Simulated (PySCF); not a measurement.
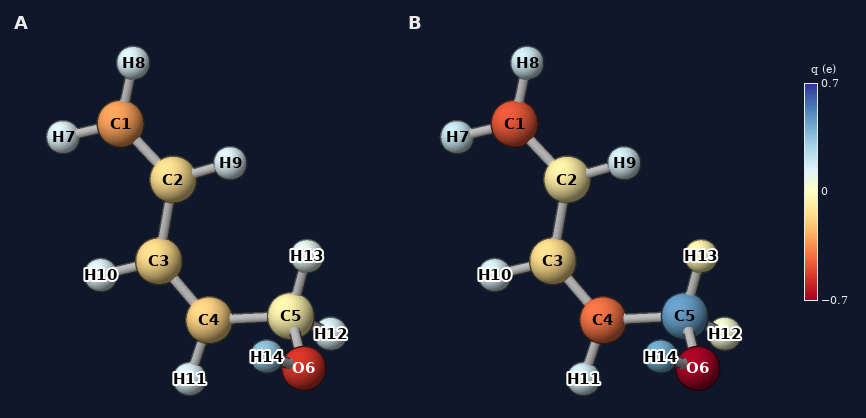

Atomic charges of one calculation by 2 schemes, on one colour scale. The geometry was computed by an optimisation with PBE0-D3(BJ)/def2-SVP. No frequency run is at hand to confirm it as a minimum. Computed with PBE0/pcSseg-1 (PySCF 2.14.0).

> The schemes are ESP-fitted, IAO. Which panel shows which?

A IAO, B ESP-fitted.

List the charges (e), one line for each set of equivalent atoms.

| atom | IAO | ESP-fitted |
| --- | --- | --- |
| C1 | −0.30 | −0.46 |
| C2 | −0.14 | −0.07 |
| C3 | −0.15 | −0.14 |
| C4 | −0.17 | −0.40 |
| C5 | −0.05 | 0.45 |
| O6 | −0.54 | −0.68 |
| H7 | 0.14 | 0.20 |
| H8 | 0.15 | 0.18 |
| H9 | 0.14 | 0.17 |
| H10 | 0.14 | 0.16 |
| H11 | 0.15 | 0.18 |
| H12 | 0.16 | 0.04 |
| H13 | 0.12 | −0.05 |
| H14 | 0.35 | 0.42 |

The PBE0/pcSseg-1 NMR shielding run behind this (14 atoms in its input) took 12 s of wall time on one thread (processor not recorded).
